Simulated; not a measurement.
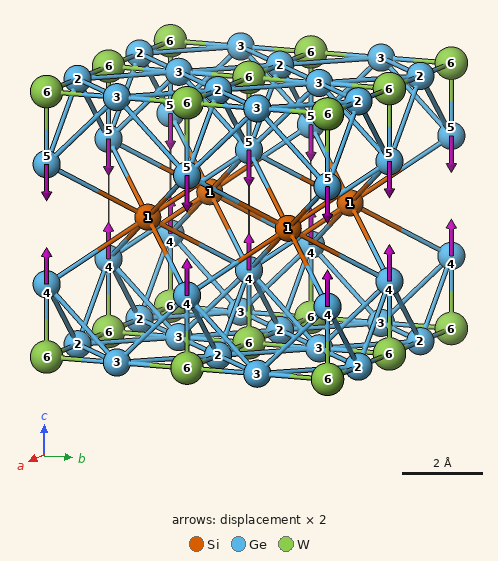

This is a relaxation of a crystal of SiGe$_{4}$W (a generated structure, set up in P4/mmm) (coarse preliminary run). The starting structure is drawn; purple arrows show the displacements (the part carried along by the change of the cell is left out), 2 times their true length.

The picture is a ball-and-stick view of the cell of the calculation, repeated 2 × 2 × 1 with one cell outlined, seen slightly off an axis.

Level of theory: DFT PBE, scalar-relativistic, plane waves, PAW. Settings: plane-wave cutoff 420 eV; k-point mesh 4 × 4 × 4; occupations gaussian; smearing width 0.1 eV; no spin polarisation; cell and atoms relaxed; force threshold 0.04 eV/Å; at most 70 steps.

Which element moves most?

Answer. Germanium: up to 0.48 Å, against 0.00 Å for silicon.

What happened in the run?

Answer. Over 11 accepted moves (13 points after the start) the energy falls by 4249 meV per atom. The largest force component goes from 27 to 0.00034 eV/Å. The pressure goes from 135.22 to −0.03 GPa. At 2 points the geometry stayed and the basis and grid were re-selected for the new cell (energy shift of 82.0 meV per atom at most each time). The largest moves relative to the cell, 0.48 Å, are those of Ge4 and Ge5. Ge4 goes along +c. Si and W stay in place. The volume changes by +67.4 %, with a = b 3.838 → 4.796 Å (+25.0 %), c 6.746 → 7.234 Å (+7.2 %). Near-neighbour distances that change, for instance: Ge2–Ge4 2.663 → 3.433 Å, Ge4–Ge5 3.053 → 2.320 Å, Ge2–Ge3 2.714 → 3.392 Å, Ge4–W6 1.846 → 2.457 Å. New near contacts form: Ge4–Ge5 (3.05 → 2.32 Å). The space group stays P4/mmm (No. 123).

Limits of the set-up: the k-point mesh may be coarse for a cell with partly filled bands.

The PBE cell relaxation behind this (6 atoms in its input) took 62 s of wall time on one thread of Intel Xeon Gold 6455B (Sapphire Rapids), with a peak memory of 0.52 GiB. Launch command: `dft run input.yaml --threads 1 --pin off --max-ram 2560MiB --backend cpu --events-out ev --progress --plain --runs-dir out`. The host was shared with other jobs. The program was a development build.
